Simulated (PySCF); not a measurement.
# Geometry relaxation of H2

- system: H2
- method: RKS PBE0-D4/def2-TZVP, density fitting (PySCF 2.14.0)

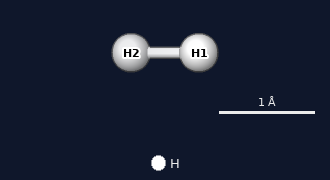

The structure as given in the input (ball-and-stick view, seen at an oblique angle; atoms are numbered from 1 in the order of the input).

### Input file
```python
import json, numpy as np
from pyscf import gto, scf, dft, mp, cc
EV, BOHR = 27.211386245988, 0.529177210903
mol = gto.M(atom="""
H 0.434144 1.573559 -1.786965
H -0.020079 1.705439 -2.365915
""", basis="def2-tzvp", charge=0, spin=0, max_memory=7225, verbose=0)
def mean_field(mol, dm=None):
    mf = dft.RKS(mol, xc="pbe0").density_fit()
    mf.conv_tol = 1e-9; mf.grids.level = 4
    mf.kernel(dm0=dm)
    if not mf.converged: mf = mf.newton().run(mf.mo_coeff, mf.mo_occ)
    assert mf.converged
    return mf
def d4(mol):
    from pyscf.dispersion.dftd4 import DFTD4Dispersion
    real = gto.M(atom=[(mol.atom_pure_symbol(i), mol.atom_coord(i)) for i in range(2)], unit='B', charge=mol.charge, spin=None, basis='def2-svp', verbose=0)
    r = DFTD4Dispersion(real, xc="pbe0", atm=True).get_dispersion(grad=True); return r["energy"], r["gradient"]
def energy_and_gradient(mol, dm=None):
    mf = mean_field(mol, dm); e, g = d4(mol)
    return mf, (mf.e_tot + e) * EV, (mf.nuc_grad_method().kernel()[:2] + g) * EV / BOHR
out = {}
# rational-function steps on a BFGS-updated Hessian; the first Hessian (eV/A^2) comes from GFN2-xTB
H = np.load("h0.npy"); x = mol.atom_coords(unit="A").ravel(); dm = old = None; trust = 0.2; steps = []
for it in range(90):
    mol.set_geom_(x.reshape(-1, 3), unit="A"); mf, e, g = energy_and_gradient(mol, dm); g = g.ravel(); dm = mf.make_rdm1()
    print(f"relax step {it + 1}: E = {e:.6f} eV, largest force component {abs(g).max():.4f} eV/A", flush=True); steps.append([e, x.reshape(-1, 3).tolist(), (-g).reshape(-1, 3).tolist()])
    if abs(g).max() < 0.008: out['converged'] = True; break
    if old is not None:
        s, z = x - old[0], g - old[1]
        if s @ z > 1e-8: H = H + np.outer(z, z) / (s @ z) - np.outer(H @ s, H @ s) / (s @ H @ s)
        trust = max(0.03, trust / 2) if e > old[2] + 1e-4 else min(0.35, trust * 1.3)
    w, V = np.linalg.eigh(H); w = np.maximum(abs(w), 0.08); f = V.T @ g; M = np.diag(np.append(w, 0.0)); M[-1, :-1] = M[:-1, -1] = f
    dx = V @ (-f / (w - np.linalg.eigvalsh(M)[0])); big = np.linalg.norm(dx.reshape(-1, 3), axis=1).max(); dx *= min(1, trust / big)
    old = (x, g, e); x = x + dx
out.update(energy=e, forces=steps[-1][2], positions=steps[-1][1], steps=steps)
out['s2'] = mf.spin_square()[0]; out['nelec'] = mol.nelec
print(f"Total energy {out['energy']:.6f} eV, <S^2> {out['s2']:.4f}")
json.dump(out, open("out.json", "w"), default=float)
```

Run on 4 threads of Intel Xeon, 31 GiB of memory available, shared host.

Run as:
```bash
OMP_NUM_THREADS=4 python run.py
```

### Output
```
relax step 1: E = -31.790756 eV, largest force component 0.0433 eV/A
relax step 2: E = -31.790799 eV, largest force component 0.0056 eV/A
Total energy -31.790799 eV, <S^2> 0.0000
```

### Trajectory as extended XYZ (Å, eV, eV/Å), 2 frames, from step=1 to step=2
```
2
Properties=species:S:1:pos:R:3:forces:R:3 step=1 energy=-31.79076
H     0.4341    1.5736   -1.7870   -0.0340   0.0099  -0.0433
H    -0.0201    1.7054   -2.3659    0.0340  -0.0099   0.0433
2
Properties=species:S:1:pos:R:3:forces:R:3 step=2 energy=-31.79080
H     0.4336    1.5737   -1.7876    0.0044  -0.0013   0.0056
H    -0.0195    1.7053   -2.3652   -0.0044   0.0013  -0.0056
```

### Summary

- outcome: converged
- total energy: −31.7908 eV
- largest force (length of the vector) at the end: 0.007 eV/Å
- wall time: 0.7 s (CPU time 1.1 s)
- peak memory: 0.17 GiB
